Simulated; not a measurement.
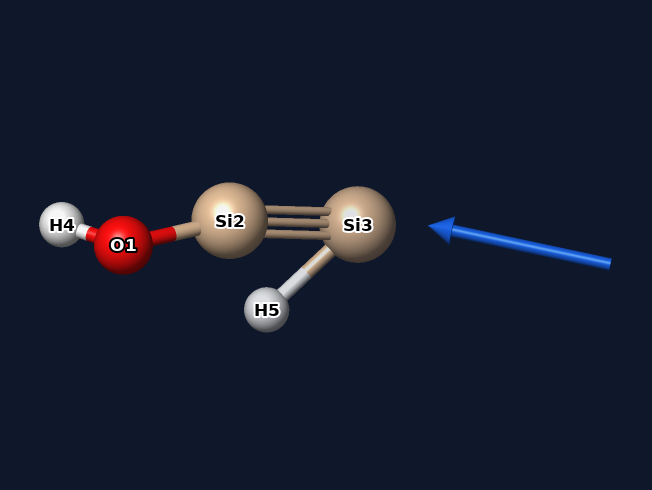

The arrow beside the molecule shows the direction of the dipole moment, from the negative to the positive end (its length means nothing). The computed structure is the end point of a PBE0-D4/def2-TZVP optimisation. No frequency run is at hand to confirm it as a minimum. Properties computed with RKS PBE0-D4/def2-TZVP.

**Estimate the dipole moment.**

2.24 D; it points from the side of Si3 to the side of H4 (the outermost atoms at the two ends).

Cost: the PBE0-D4/def2-TZVP relaxation behind this (5 atoms in its input) took 32 s on 2 threads of Arm Neoverse V2. The host was shared with other jobs. The program was a development build.
